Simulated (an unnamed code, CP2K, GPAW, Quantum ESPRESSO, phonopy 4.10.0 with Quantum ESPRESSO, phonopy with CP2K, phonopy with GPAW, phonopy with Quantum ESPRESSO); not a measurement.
**LiBeI3 (Pm-3m): modes at Γ in several programs**

Is this structure of LiBeI3 (Pm-3m) stable at the zone centre, and do the programs agree?

Main program and level: Quantum ESPRESSO 7.5; DFT LDA, scalar-relativistic, plane waves, PseudoDojo norm-conserving pseudopotentials (first level).

The structure was built from a prototype and need not be the compound's stable phase.

## 1. Starting point

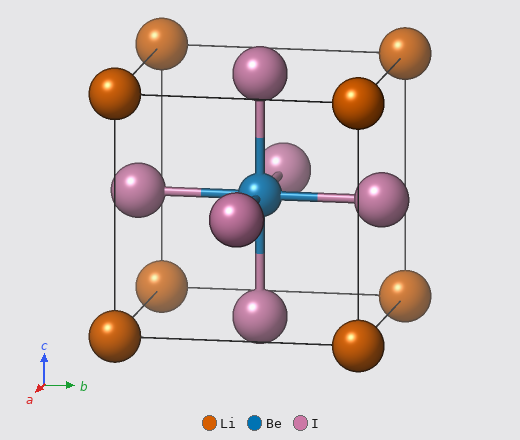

Start, viewed slightly off an axis; lithium orange, beryllium blue, iodine pink. Some periodic images of atoms are drawn too.

## 2. A probe with smearing

A cheap run with smearing and empty bands tells whether the crystal has a gap, which sets the smearing width and the k meshes later on.

This step: DFT LDA, scalar-relativistic, plane waves, PAW; PAW set soft_1 (unnamed code).

input.yaml reads:

```yaml
crystal:
  lattice:
    - [5.194, 0.0, 0.0]
    - [0.0, 5.194, 0.0]
    - [0.0, 0.0, 5.194]
  atoms:
    - { symbol: Li, position: [0.0, 0.0, 0.0] }
    - { symbol: Be, position: [0.5, 0.5, 0.5] }
    - { symbol: I, position: [0.5, 0.5, 0.0] }
    - { symbol: I, position: [0.5, 0.0, 0.5] }
    - { symbol: I, position: [0.0, 0.5, 0.5] }
kpoints:
  mp_grid: { grid: [4, 4, 4] }
hamiltonian:
  xc: lda
  pseudopotentials: { kind: paw, paw: { folder: soft_1 }, xc_functional: pbe }
scf:
  occupations: { method: gaussian, width: 0.1 }
output:
  forces: true
  stress: true
  eigenvalues: true
```

The run is started by

```
dft run input.yaml --threads 4 --pin off --max-ram 9216MiB --backend cpu --events-out ev --progress --plain --runs-dir out
```

Numbers of over 12 decimals in the logs are rounded to 6 here.

The program printed:

```text
Engine: dft, aarch64-unknown-linux-gnu
Pseudopotentials: kind: paw
Pseudopotential: Li, paw, valence charge 3, recommended cutoff 420 eV (normal), soft_1/Li.paw
Pseudopotential: Be, paw, valence charge 2, recommended cutoff 420 eV (normal), soft_1/Be.paw
Pseudopotential: I, paw, valence charge 17, recommended cutoff 420 eV (normal), soft_1/I.paw
Functional definition: SPW92
  exchange = slater_x
  correlation = pw_c
Crystal: 5 atoms, lattice volume = 140.122 Å³
Basis set: ecut = 420 eV, 2777 PW (Γ)
Bands: 34, of which v1, the nominal top of the filled ones, is band 28 counted from 1 (27 counted from 0)
Symmetry: 48 space group operations
Space group: Pm-3m (ITA 221), of the structure as read, at distance tolerance 5.2e-5 Å
k-points: 10 of 64
Non-local potential: Li, projectors of the file, l = 0: 3, l = 1: 2, l = 2: 1
Non-local potential: Be, projectors of the file, l = 0: 2, l = 1: 2, l = 2: 1
[...]
--- Forces (eV/Å), atoms counted from 1 ---
  atom   1  Li    -0.00000000     0.00000000     0.00000000
  atom   2  Be     0.00000000     0.00000000     0.00000000
  atom   3  I      0.00000000    -0.00000000     0.00000000
  atom   4  I      0.00000000    -0.00000000    -0.00000000
  atom   5  I      0.00000000    -0.00000000     0.00000000
  max |Σ_I F_I| component: 4.15e-29 eV/Å
--- Stress (GPa, compression-positive) ---
        1.701432       0.000000       0.000000
        0.000000       1.701432       0.000000
       -0.000000       0.000000       1.701432
  P = ⅓ Tr σ = 1.7014 GPa (17.014 kbar)
--- Band table (eV; the first three rows and the last of 10) ---
  k-point 0: bands = [... 24 lower, 4.8623, 5.2825, 5.2825, 5.2825, 5.7647, 8.6149, 11.2216, 11.2216, ... 1 higher]
  k-point 1: bands = [... 24 lower, 4.4480, 4.5854, 5.1731, 5.1731, 6.6652, 9.5200, 10.9142, 11.4491, ... 1 higher]
  k-point 2: bands = [... 24 lower, 3.9277, 4.3449, 5.1931, 5.1931, 8.6475, 8.7904, 10.4019, 11.3923, ... 1 higher]
  k-point 9: bands = [... 24 lower, 5.3271, 6.3696, 6.3696, 6.3696, 7.8407, 8.9154, 8.9154, 8.9154, ... 1 higher]
[key lines of the parts left out:]
SCF converged after 7 iterations
Free energy (F): -22359.349337 eV
Fermi energy:    6.451364 eV
```

Elapsed: 1.4 s, on 4 threads of Arm Neoverse V1, shared host; peak memory 0.39 GiB; 3.4 s of CPU time.

Numbers from this step:

```yaml
pressure: 1.701 GPa
volume_per_atom: 28.02 Å³
gap_on_the_k_mesh: 0 eV
```

No gap opens on this mesh, so smearing is kept; the start stands at 1.7 GPa.

## 3. Relaxing the cell, Quantum ESPRESSO LDA

A level has its own equilibrium cell, which is sought here; levels that aren't relaxed below take the first one's cell. Plane waves with PseudoDojo NC potentials: the basis doesn't move with the atoms and converges with the cutoff.

This step: DFT LDA, scalar-relativistic, plane waves, PseudoDojo norm-conserving pseudopotentials (Quantum ESPRESSO 7.5).

relax.py reads:

```python
import os
import numpy as np
from ase.io import read, write
from ase.calculators.espresso import Espresso, EspressoProfile
from ase.constraints import FixSymmetry
from ase.optimize import BFGS
from ase.filters import FrechetCellFilter

def calculator(label):
    return Espresso(profile=EspressoProfile(command='mpirun -n 4 pw.x -nk 4', pseudo_dir=os.path.abspath('pseudo')), directory=label,
                    pseudopotentials={'Li': 'Li.upf', 'Be': 'Be.upf', 'I': 'I.upf'}, kpts=(8, 8, 8),
                    input_data=dict(ecutwfc=92.0, ecutrho=368.0, occupations='smearing', smearing='fd', degauss=0.00735, conv_thr=1e-10,
                                    mixing_beta=0.7, electron_maxstep=200, tprnfor=True, tstress=True))

atoms = read('POSCAR')
atoms.set_constraint(FixSymmetry(atoms, symprec=1e-3))
atoms.calc = calculator('relax')
opt = BFGS(FrechetCellFilter(atoms), trajectory='relax.traj')
if not opt.run(fmax=0.002, steps=80):
    raise RuntimeError('relaxation not converged')
print('cell', atoms.cell.cellpar().round(4), 'volume per atom', round(atoms.get_volume() / len(atoms), 4))
```

POSCAR reads:

```
Li Be I 
 1.0000000000000000
     5.1940000000000000    0.0000000000000000    0.0000000000000000
     0.0000000000000000    5.1940000000000000    0.0000000000000000
     0.0000000000000000    0.0000000000000000    5.1940000000000000
 Li  Be  I  
   1   1   3
Direct
  0.0000000000000000  0.0000000000000000  0.0000000000000000
  0.5000000000000000  0.5000000000000000  0.5000000000000000
  0.5000000000000000  0.5000000000000000  0.0000000000000000
  0.5000000000000000  0.0000000000000000  0.5000000000000000
  0.0000000000000000  0.5000000000000000  0.5000000000000000
```

The run is started by

```
python relax.py
```

The program printed:

```text
[clock times left out]
Step          Energy          fmax
BFGS:    0    -1634.096123        0.284068
BFGS:    1    -1634.099501        0.269001
BFGS:    2    -1634.129914        0.013200
BFGS:    3    -1634.130000        0.000648
cell [ 5.278  5.278  5.278 90.    90.    90.   ] volume per atom 29.4067
```

Relaxation path:

```tsv
step	energy less that of the first step (eV)	volume (Å³)
1	0.0000	140.12
2	-0.0034	140.46
3	-0.0338	146.70
4	-0.0339	147.03
```

```tsv
conventional cell, symmetrised	before	after	change
a (Å)	5.194	5.278	+1.6 %
b (Å)	5.194	5.278	+1.6 %
c (Å)	5.194	5.278	+1.6 %
volume (Å³/atom)	28.02	29.41	+4.9 %
```

Final coordinates:

```xyz
5
Lattice="5.2780 0.0000 0.0000 0.0000 5.2780 0.0000 0.0000 0.0000 5.2780" Properties=species:S:1:pos:R:3 pbc="T T T"
Li    0.0000    0.0000    0.0000
Be    2.6390    2.6390    2.6390
I     2.6390    2.6390    0.0000
I     2.6390    0.0000    2.6390
I     0.0000    2.6390    2.6390
```

Worked out from the results:

| Quantity | Value |
| --- | --- |
| volume per atom | 29.41 Å³ |

The cutoff is raised for this step, since the stress converges more slowly than the forces and a low one would shrink the cell.

## 4. Forces on displaced atoms, Quantum ESPRESSO LDA (own cell)

At the zone centre all cells move alike, so single atoms of the unit cell are moved, by 0.02 Å along the few directions that symmetry leaves unlike.

forces.py reads:

```python
import os
import numpy as np
from ase.io import read, write
from ase.calculators.espresso import Espresso, EspressoProfile
from glob import glob

def calculator(label):
    return Espresso(profile=EspressoProfile(command='mpirun -n 4 pw.x -nk 4', pseudo_dir=os.path.abspath('pseudo')), directory=label,
                    pseudopotentials={'Li': 'Li.upf', 'Be': 'Be.upf', 'I': 'I.upf'}, kpts=(8, 8, 8),
                    input_data=dict(ecutwfc=76.0, ecutrho=304.0, occupations='smearing', smearing='fd', degauss=0.00735, conv_thr=1e-10,
                                    mixing_beta=0.7, electron_maxstep=200, tprnfor=True, tstress=False))

forces = []
for name in sorted(glob('POSCAR-*')):
    atoms = read(name, format='vasp')
    atoms.calc = calculator(name.replace('POSCAR', 'disp'))
    forces.append(atoms.get_forces())
    print(name, 'energy', round(atoms.get_potential_energy(), 6), 'eV  largest force', round(float(abs(forces[-1]).max()), 5), 'eV/A', flush=True)
np.save('forces.npy', np.array(forces))
```

POSCAR reads:

```
Li Be I 
 1.0000000000000000
     5.2780333999999982    0.0000000000000000    0.0000000000000000
     0.0000000000000000    5.2780333999999982    0.0000000000000000
     0.0000000000000000    0.0000000000000000    5.2780333999999982
 Li  Be  I  
   1   1   3
Direct
  0.0000000000000000  0.0000000000000000  0.0000000000000000
  0.5000000000000000  0.5000000000000000  0.5000000000000000
  0.5000000000000000  0.5000000000000000  0.0000000000000000
  0.5000000000000000  0.0000000000000000  0.5000000000000000
  0.0000000000000000  0.5000000000000000  0.5000000000000000
```

displace.py reads:

```python
import phonopy
from phonopy.interface.calculator import read_crystal_structure, write_supercells_with_displacements

cell, info = read_crystal_structure('POSCAR', interface_mode='vasp')
ph = phonopy.Phonopy(cell, supercell_matrix=[1, 1, 1], primitive_matrix='P')
ph.generate_displacements(distance=0.02)
write_supercells_with_displacements('vasp', ph.supercell, ph.supercells_with_displacements)
ph.save('phonopy_disp.yaml')
print(len(ph.supercells_with_displacements), 'displaced supercells of', len(ph.supercell), 'atoms')
```

The run is started by

```
python displace.py
python forces.py
```

The program printed:

```text
POSCAR-001 energy -1634.122904 eV  largest force 0.01503 eV/A
POSCAR-002 energy -1634.123124 eV  largest force 0.03691 eV/A
POSCAR-003 energy -1634.122492 eV  largest force 0.03442 eV/A
```

Hardware: 4 MPI ranks.

The largest force components lie between 0.015 and 0.037 eV/Å.

## 5. Force constants by phonopy, Quantum ESPRESSO LDA (own cell)

Forces over shifts give the constants, symmetry fills in the rest, and the drift of the forces is removed so that the acoustic modes vanish at Γ.

phonons.py reads:

```python
import numpy as np
import phonopy

ph = phonopy.load('phonopy_disp.yaml', produce_fc=False, is_nac=False)
f = np.load('forces.npy')
ph.forces = f - f.mean(axis=1, keepdims=True)
ph.produce_force_constants()
ph.symmetrize_force_constants()
ph.run_qpoints([[0, 0, 0]])
print('THz', np.round(ph.qpoints.frequencies[0], 3))
ph.set_irreps([0, 0, 0], degeneracy_tolerance=0.05)
ph.show_irreps()
```

The run is started by

```
python phonons.py
```

The program printed:

```text
THz [-7.189 -7.189 -7.189 -5.205 -5.205 -5.205 -0.79  -0.79  -0.79  -0.
  0.     0.     2.88   2.88   2.88 ]

-------------------------------
  Irreducible representations
-------------------------------
q-point: [0. 0. 0.]
Point group: m-3m
Point group at q-point: m-3m

Original rotation matrices:

     1         2         3         4         5         6
 --------  --------  --------  --------  --------  --------
  1  0  0  -1  0  0   0 -1  0   0  1  0  -1  0  0   1  0  0
  0  1  0   0 -1  0   1  0  0  -1  0  0   0 -1  0   0  1  0
  0  0  1   0  0 -1   0  0  1   0  0 -1   0  0  1   0  0 -1

     7         8         9        10        11        12
 --------  --------  --------  --------  --------  --------
  0  1  0   0 -1  0   1  0  0  -1  0  0   0 -1  0   0  1  0
 -1  0  0   1  0  0   0 -1  0   0  1  0  -1  0  0   1  0  0
  0  0  1   0  0 -1   0  0 -1   0  0  1   0  0 -1   0  0  1

    13        14        15        16        17        18
 --------  --------  --------  --------  --------  --------
 -1  0  0   1  0  0   0  1  0   0 -1  0   0  0  1   0  0 -1
  0  1  0   0 -1  0   1  0  0  -1  0  0   1  0  0  -1  0  0
  0  0 -1   0  0  1   0  0 -1   0  0  1   0  1  0   0 -1  0

    19        20        21        22        23        24
 --------  --------  --------  --------  --------  --------
  0  0  1   0  0 -1   0  0  1   0  0 -1   0  0  1   0  0 -1
  0 -1  0   0  1  0  -1  0  0   1  0  0   0  1  0   0 -1  0
  1  0  0  -1  0  0   0 -1  0   0  1  0  -1  0  0   1  0  0

    25        26        27        28        29        30
 --------  --------  --------  --------  --------  --------
  0  0 -1   0  0  1   0  0 -1   0  0  1   0  0 -1   0  0  1
  1  0  0  -1  0  0   0 -1  0   0  1  0  -1  0  0   1  0  0
  0 -1  0   0  1  0  -1  0  0   1  0  0   0  1  0   0 -1  0

    31        32        33        34        35        36
 --------  --------  --------  --------  --------  --------
  0  0 -1   0  0  1   0  1  0   0 -1  0   1  0  0  -1  0  0
[...]
37        38        39        40        41        42
 --------  --------  --------  --------  --------  --------
[...]
43        44        45        46        47        48
 --------  --------  --------  --------  --------  --------
[...]
Transformation matrix:

 1.000  0.000  0.000
 0.000  1.000  0.000
 0.000  0.000  1.000

Rotation matrices after transformation matrix:

     E         i        C4        S4       C4^2       sgh
 --------  --------  --------  --------  --------  --------
[...]
C4        S4       C4^2       sgh       C2        sgd
 --------  --------  --------  --------  --------  --------
[...]
C4^2       sgh       C2        sgd       C3        S6
 --------  --------  --------  --------  --------  --------
[...]
C2        sgd       C3        S6        C4        S4
 --------  --------  --------  --------  --------  --------
[...]
C3        S6        C2        sgd       C3        S6
 --------  --------  --------  --------  --------  --------
[...]
C4        S4        C3        S6        C4        S4
 --------  --------  --------  --------  --------  --------
[...]
0  1  0   0 -1  0   0  0  1   0  0 -1   0  0  1   0  0 -1
  1  0  0  -1  0  0   1  0  0  -1  0  0   0 -1  0   0  1  0

    C3        S6        C2        sgd       C3        S6
 --------  --------  --------  --------  --------  --------
  0 -1  0   0  1  0  -1  0  0   1  0  0   0 -1  0   0  1  0
  0  0  1   0  0 -1   0  0  1   0  0 -1   0  0 -1   0  0  1
 -1  0  0   1  0  0   0  1  0   0 -1  0   1  0  0  -1  0  0

    C2        sgd       C3        S6        C4        S4
 --------  --------  --------  --------  --------  --------
 -1  0  0   1  0  0   0  1  0   0 -1  0   1  0  0  -1  0  0
  0  0 -1   0  0  1   0  0 -1   0  0  1   0  0 -1   0  0  1
  0 -1  0   0  1  0  -1  0  0   1  0  0   0  1  0   0 -1  0

Character table:

  1 (  -7.189): T1u
    ( 3,   0.0) ( 3, 180.0) ( 1,   0.0) ( 1, 180.0) ( 1, 180.0) ( 1,   0.0)
    ( 1,   0.0) ( 1, 180.0) ( 1, 180.0) ( 1,   0.0) ( 1, 180.0) ( 1,   0.0)
    ( 1, 180.0) ( 1,   0.0) ( 1, 180.0) ( 1,   0.0) ( 0,   0.0) ( 0,   0.0)
    ( 1, 180.0) ( 1,   0.0) ( 0,   0.0) ( 0,   0.0) ( 1,   0.0) ( 1, 180.0)
    ( 0,   0.0) ( 0,   0.0) ( 1, 180.0) ( 1,   0.0) ( 0,   0.0) ( 0,   0.0)
    ( 1,   0.0) ( 1, 180.0) ( 0,   0.0) ( 0,   0.0) ( 1,   0.0) ( 1, 180.0)
    ( 0,   0.0) ( 0,   0.0) ( 1, 180.0) ( 1,   0.0) ( 0,   0.0) ( 0,   0.0)
    ( 1, 180.0) ( 1,   0.0) ( 0,   0.0) ( 0,   0.0) ( 1,   0.0) ( 1, 180.0)

  4 (  -5.205): T1u
    ( 3,   0.0) ( 3, 180.0) ( 1,   0.0) ( 1, 180.0) ( 1, 180.0) ( 1,   0.0)
    ( 1,   0.0) ( 1, 180.0) ( 1, 180.0) ( 1,   0.0) ( 1, 180.0) ( 1,   0.0)
    ( 1, 180.0) ( 1,   0.0) ( 1, 180.0) ( 1,   0.0) ( 0,   0.0) ( 0,   0.0)
    ( 1, 180.0) ( 1,   0.0) ( 0,   0.0) ( 0,   0.0) ( 1,   0.0) ( 1, 180.0)
    ( 0,   0.0) ( 0,   0.0) ( 1, 180.0) ( 1,   0.0) ( 0,   0.0) ( 0,   0.0)
    ( 1,   0.0) ( 1, 180.0) ( 0,   0.0) ( 0,   0.0) ( 1,   0.0) ( 1, 180.0)
    ( 0,   0.0) ( 0,   0.0) ( 1, 180.0) ( 1,   0.0) ( 0,   0.0) ( 0,   0.0)
    ( 1, 180.0) ( 1,   0.0) ( 0,   0.0) ( 0,   0.0) ( 1,   0.0) ( 1, 180.0)

  7 (  -0.790): T2u
[...]
10 (  -0.000): T1u
[...]
13 (   2.880): T1u
    ( 3,   0.0) ( 3, 180.0) ( 1,   0.0) ( 1, 180.0) ( 1, 180.0) ( 1,   0.0)
    ( 1,   0.0) ( 1, 180.0) ( 1, 180.0) ( 1,   0.0) ( 1, 180.0) ( 1,   0.0)
    ( 1, 180.0) ( 1,   0.0) ( 1, 180.0) ( 1,   0.0) ( 0,   0.0) ( 0,   0.0)
    ( 1, 180.0) ( 1,   0.0) ( 0,   0.0) ( 0,   0.0) ( 1,   0.0) ( 1, 180.0)
    ( 0,   0.0) ( 0,   0.0) ( 1, 180.0) ( 1,   0.0) ( 0,   0.0) ( 0,   0.0)
    ( 1,   0.0) ( 1, 180.0) ( 0,   0.0) ( 0,   0.0) ( 1,   0.0) ( 1, 180.0)
    ( 0,   0.0) ( 0,   0.0) ( 1, 180.0) ( 1,   0.0) ( 0,   0.0) ( 0,   0.0)
    ( 1, 180.0) ( 1,   0.0) ( 0,   0.0) ( 0,   0.0) ( 1,   0.0) ( 1, 180.0)
```

Numbers from this step:

- highest optical zone-centre mode (no LO-TO term): 96.07 cm⁻¹
- lowest optical zone-centre mode: -239.8 cm⁻¹

No LO-TO term; unit eigenvectors of the mass-weighted matrix. The modes at Γ (shares of kinetic energy by element, %) (negative means imaginary):

```tsv
mode	frequency (cm⁻¹)	symmetry	Li %	Be %	I %
1	-239.8	T1u	1	96	3
2	-239.8	T1u	1	96	3
3	-239.8	T1u	1	96	3
4	-173.6	T1u	96	1	3
5	-173.6	T1u	96	1	3
6	-173.6	T1u	96	1	3
7	-26.3	T2u	0	0	100
8	-26.3	T2u	0	0	100
9	-26.3	T2u	0	0	100
10	0.0	T1u	2	2	96
11	0.0	T1u	2	2	96
12	0.0	T1u	2	2	96
13	96.1	T1u	1	0	99
14	96.1	T1u	1	0	99
15	96.1	T1u	1	0	99
```

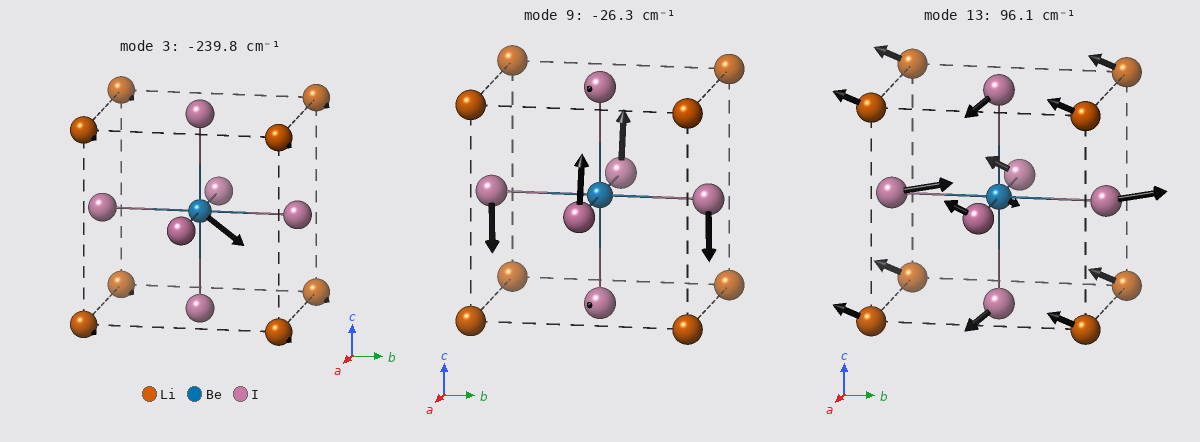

Displacement patterns of modes 3, 9 and 13 at Γ; arrows are exaggerated. Some periodic images of atoms are drawn too.

The lowest optical mode at Γ is imaginary, 240i cm⁻¹.

## 6. Displaced cells, GPAW LDA

Plane waves don't move with the atoms and converge with the cutoff; the PAW setups add fixed atomic parts.

This step: DFT LDA, scalar-relativistic, plane waves, GPAW PAW setups (GPAW 26.7.0).

forces.py reads:

```python
import os
import numpy as np
from ase.io import read, write
from gpaw import GPAW, PW, FermiDirac
from glob import glob
from ase.parallel import parprint, world

def calculator(label):
    return GPAW(mode=PW(650), xc='LDA', kpts={'size': (8, 8, 8), 'gamma': True}, occupations=FermiDirac(0.1),
                convergence={'forces': 1e-4, 'density': 1e-7}, maxiter=200, txt=label + '.txt')

forces = []
for name in sorted(glob('POSCAR-*')):
    atoms = read(name, format='vasp')
    atoms.calc = calculator(name.replace('POSCAR', 'disp'))
    forces.append(atoms.get_forces())
    parprint(name, 'energy', round(atoms.get_potential_energy(), 6), 'eV  largest force', round(float(abs(forces[-1]).max()), 5), 'eV/A', flush=True)
if world.rank == 0:
    np.save('forces.npy', np.array(forces))
```

POSCAR is that of step 4.

displace.py is that of step 4.

The run is started by

```
python displace.py
mpirun -n 4 gpaw python forces.py
```

The program printed:

```text
POSCAR-001 energy -13.940448 eV  largest force 0.01494 eV/A
POSCAR-002 energy -13.940666 eV  largest force 0.03613 eV/A
POSCAR-003 energy -13.940041 eV  largest force 0.03575 eV/A
```

Hardware: 4 MPI ranks.

Numbers from this step:

```
net force left over, by displaced cell : 0, 0, 0 eV/Å
```

The largest force components lie between 0.015 and 0.036 eV/Å.

(Part 1 of 3 ends here.)

[Host names and launcher messages were left out of these logs when they were recorded.]

[Logs are printed without paths, hosts, clocks, repeated set-up lines and the standing remarks that a program may print on its own settings, such as how far it seeks lower states.]

[Hosts, paths, dates, database ids (printed as entryN), source tags and the programs' standing remarks are cut or masked in the printed files.]
